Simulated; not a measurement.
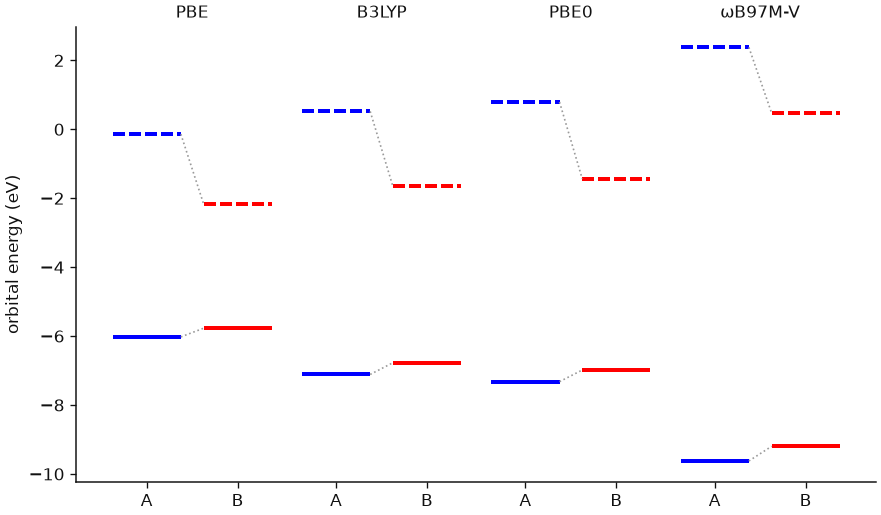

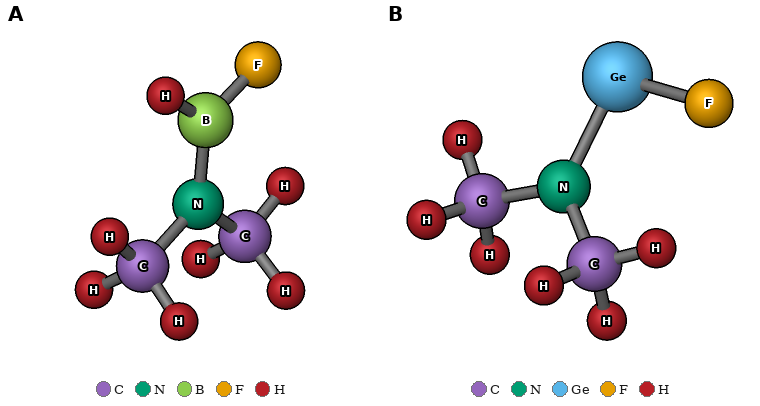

One change: A, C₂H₇BFN (SMILES CN(C)BF), becomes B, C₂H₆FGeN (SMILES C[N](C)[Ge][F]). BHF (bound through B) on N is replaced by GeF (bound through Ge). HOMO (solid) and LUMO (dashed) computed in def2-TZVPP at PBE0-D4/def2-TZVP geometries, both minima by their frequencies, gas phase. Empty levels above zero depend strongly on the basis.

**What does the change do to HOMO and LUMO?**

PBE: the HOMO rises by 0.25 eV, the LUMO falls by 2.02 eV, and the separation goes from 5.88 to 3.61 eV. B3LYP: the HOMO rises by 0.34 eV, the LUMO falls by 2.18 eV, and the separation goes from 7.63 to 5.11 eV. PBE0: the HOMO rises by 0.34 eV, the LUMO falls by 2.23 eV, and the separation goes from 8.11 to 5.55 eV. ωB97M-V: the HOMO rises by 0.43 eV, the LUMO falls by 1.90 eV, and the separation goes from 12.00 to 9.67 eV.

**Do the functionals agree on the effect?**

They agree on the direction for both levels; the HOMO shift lies between 0.25 and 0.43 eV and the LUMO shift between −2.23 and −1.90 eV, while the separations themselves differ by up to 6.1 eV between functionals.

Caveats: one conformer of each flexible molecule.
